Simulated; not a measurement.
The calculation's input:

```
crystal:
  lattice:
    - [-1.7057007789, 1.7057007789, 7.237686636]
    - [1.7057007789, -1.7057007789, 7.237686636]
    - [1.7057007789, 1.7057007789, -7.237686636]
  atoms:
    - { symbol: Ca, position: [0.0, 0.0, 0.0] }
    - { symbol: Yb, position: [0.6663393436, 0.6663393436, 0.0] }
    - { symbol: Yb, position: [0.3336606564, 0.3336606564, 0.0] }
    - { symbol: O, position: [0.8326805494, 0.8326805494, 0.0] }
    - { symbol: O, position: [0.1673194506, 0.1673194506, 0.0] }
    - { symbol: O, position: [0.5, 0.5, 0.0] }
basis:
  ecutwfc: 420
kpoints:
  mp_grid: { grid: [12, 12, 12] }
  band_path:
    path:
      - [[0.0, 0.0, 0.0], [0.0, 0.0, 0.5], [0.25, 0.25, 0.25], [0.0, 0.5, 0.0], [0.0, 0.0, 0.0], [0.5, 0.5, -0.5], [0.26388501, 0.73611499, -0.26388501]]
      - [[-0.26388501, 0.26388501, 0.26388501], [0.0, 0.0, 0.0]]
      - [[0.0, 0.0, 0.5], [-0.02777002, 0.02777002, 0.5]]
      - [[0.5, 0.5, -0.02777002], [0.5, 0.5, -0.5]]
    npoints: 14
hamiltonian:
  xc: pbe
scf:
  occupations: { method: gaussian, width: 0.1 }
  n_extra_bands: 15
output:
  forces: true
  stress: true
  eigenvalues: true
  populations: true
  dos: { projected: true, de: 0.02, nscf_kmesh: { grid: [15, 15, 15] } }
  bader: true
  write_density: true
  write_potential: true
  elf: true
  volumetric_format: npy
```

Command:

```sh
dft run input.yaml --threads 1 --pin off --max-ram 2560MiB --backend cpu --events-out ev --progress --plain --runs-dir out
```

Below, planes, directions and counts refer to the conventional cell (a = 3.41 Å, b = 3.41 Å, c = 14.48 Å, α = 90.00°, β = 90.00°, γ = 90.00°).

Space group I4/mmm; a generated structure, not necessarily the stable one; computed without spin polarisation; no Hubbard U on the f states and no spin–orbit coupling.

Method: DFT PBE, scalar-relativistic, plane waves, PAW.

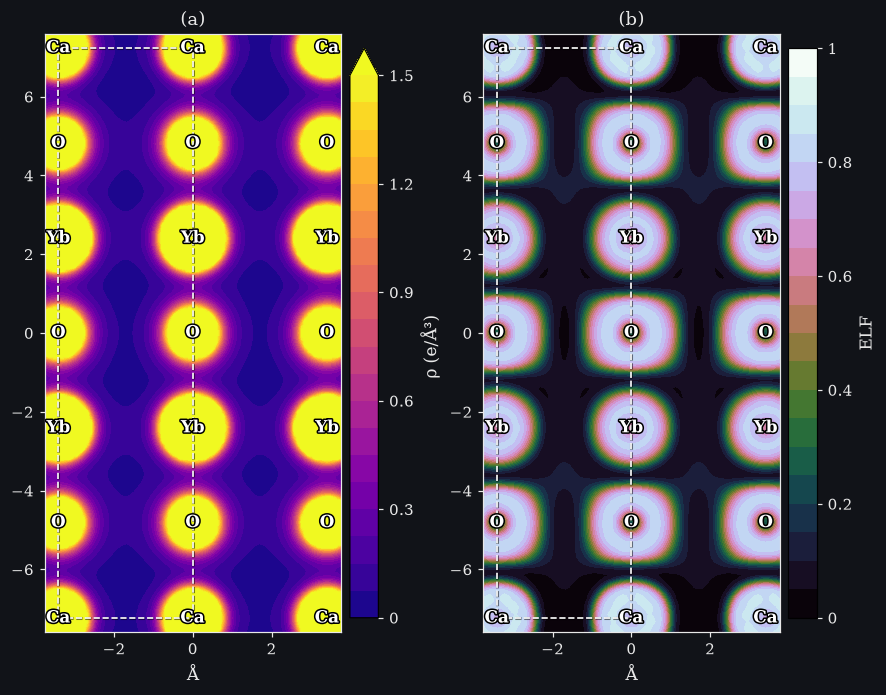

CaYb2O3. (a) valence electron density; (b) ELF on the (100) plane of the conventional cell.

Core electrons are frozen (PAW), and the valence fields are smoothed inside the atomic spheres.

What does the map show?

Answer.
- The section cuts through Ca, Yb and O sites.
- Yb–O (2.41 Å): ρ at the midpoint is about 0.33 e/Å³; the ELF peaks at about 0.80 in the valence shell of O, 0.6 Å from its nucleus, and drops to about 0.10 between the two atoms; no shared electron pair shows on this line.
- Ca–O (2.42 Å): ρ at the midpoint is about 0.24 e/Å³; the ELF peaks at about 0.80 in the valence shell of O, 0.6 Å from its nucleus, and drops to about 0.05 between the two atoms: no shared electron pair shows on this line.
- Between the atoms the lowest density in this plane is 0.05 e/Å³.
- The features right at Ca and Yb lie inside the PAW spheres, where the map follows smoothed inner orbitals and isn't to be read closely.

How much charge does the calculation move between the atoms?

Answer. Electrons move from Ca and Yb towards O. Bader charges: Ca +1.42, Yb +1.51 and O −1.48 e.

Time and hardware: the PBE single point behind this (6 atoms in its input) took 80 s of wall time on one thread of Intel Xeon 6975P-C (Granite Rapids), with a peak memory of 1.1 GiB. The host was shared, so the time is rough. The program was a development build.
